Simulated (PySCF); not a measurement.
# CH13NSi4: what the fields show

Input

```
{"job": {"kind": "nmr", "xc": "PBE0", "basis": "pcSseg-1", "pop": false}, "charge": 0, "multiplicity": 1}
N     -1.682300     0.016100    -0.736200
C     -2.154200     0.364900     0.704800
Si    -0.742000    -0.213000     1.819700
Si     1.255200    -0.099800     0.407300
Si     1.219700    -2.087600    -0.763500
Si     1.612700     2.078400    -0.562200
H     -1.994800    -0.961100    -0.904600
H     -2.286300     0.390500    -1.451000
H     -3.031900    -0.242400     1.033600
H     -2.451500     1.473500     0.750100
H     -0.291100     0.870700     2.780700
H     -1.023900    -1.342900     2.669200
H      2.192800    -0.107200     1.754600
H      2.614500    -2.416300    -1.072100
H      0.594600    -1.729400    -1.934500
H      0.480600    -3.304000    -0.171600
H      2.930300     2.203500    -1.227900
H      0.372500     2.682900    -0.844900
H      1.751900     2.905800     0.915500
```

Run with:

```sh
OMP_NUM_THREADS=1 python probes_run.py task.json out
```

Geometry: GFN2-xTB, MD frame at 250 fs, 600 K.

Method: PBE0/pcSseg-1, SCF density, gas phase, non-relativistic in PySCF.

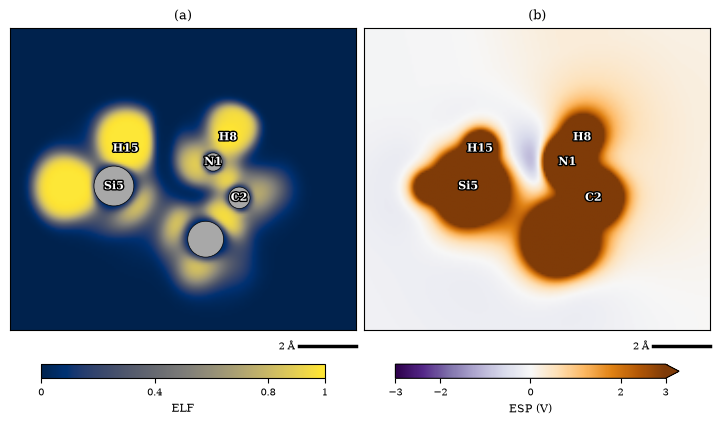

Figure 1. (a) electron localisation function; (b) molecular electrostatic potential on the plane of atoms C2, N1 and H8. Grey discs cover the atomic cores in the ELF map.

What does the map show?

Answer.
- The plane passes through N, C, Si and H nuclei.
- C–N (1.56 Å): the ELF peaks at about 0.90 between the atoms, as expected for localised, covalent bonding.
- N–H (1.01 Å): the ELF climbs to about 1 towards the hydrogen, as it does in any bond to H: an ordinary covalent bond to hydrogen.
- Si–H (1.37 Å): the ELF climbs to about 1 towards the hydrogen.
- In this plane, outside the dense part of the molecule, the potential is most negative (−1.0 V) near N1.

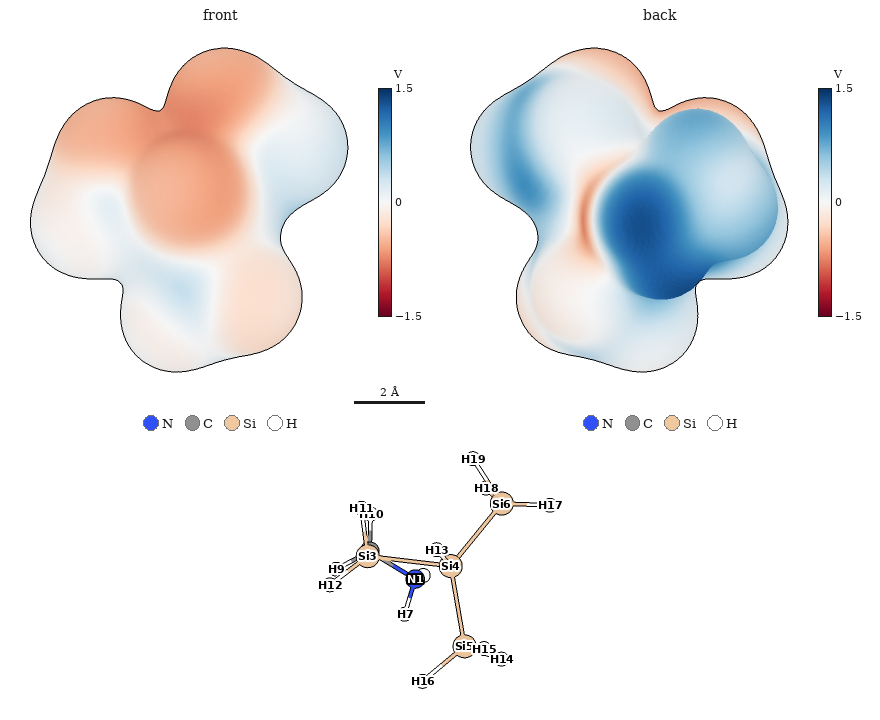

Figure 2. The molecular electrostatic potential painted on the density surface at 0.001 e/bohr³, seen from the front and from behind; red is negative and blue positive. The bare structure is drawn below in the same view.

Where is the surface potential most negative and most positive?

Answer. The most negative region (about −0.7 V) lies over N1, H13 and H19, the most positive (about +1.3 V) over H7 and H8.

What dipole moment does the calculation give?

Answer. Its dipole moment is 3.45 D.

Timing: the PBE0/pcSseg-1 NMR shielding run behind this (19 atoms in its input) needed 1.8 min of wall time on one thread (processor not recorded).
